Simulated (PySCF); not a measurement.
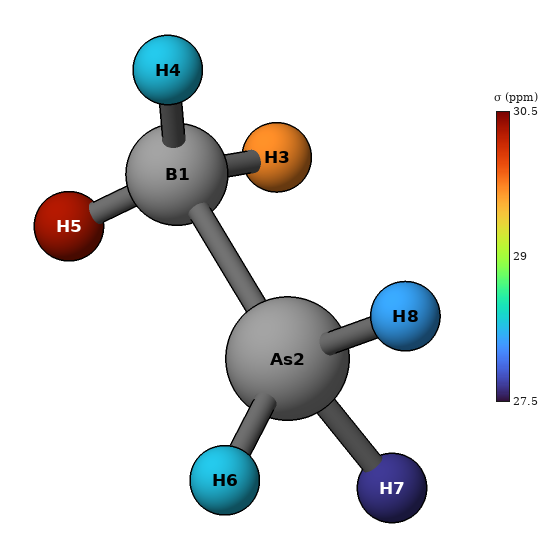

Atoms are coloured by their isotropic NMR shieldings (H only, the others grey). Geometry: a frame of a GFN2-xTB molecular-dynamics simulation, not a minimum. Method: GIAO PBE0/pcSseg-1 NMR shielding, non-relativistic, gas phase (PySCF 2.14.0).

Which H atom is the most shielded (lowest chemical shift)?

H5 (30.29 ppm).

Which H atom is the least shielded (highest chemical shift)?

H7 (27.66 ppm).

How wide is the range of H shifts?

2.63 ppm.

Give the isotropic NMR shieldings of the H atoms atom by atom.

```
atom  σ (ppm)
  H3    29.70
  H4    28.29
  H5    30.29
  H6    28.29
  H7    27.66
  H8    28.14
```

Run time: the PBE0/pcSseg-1 NMR shielding run behind this (8 atoms in its input) took 12 s on one thread (processor not recorded).
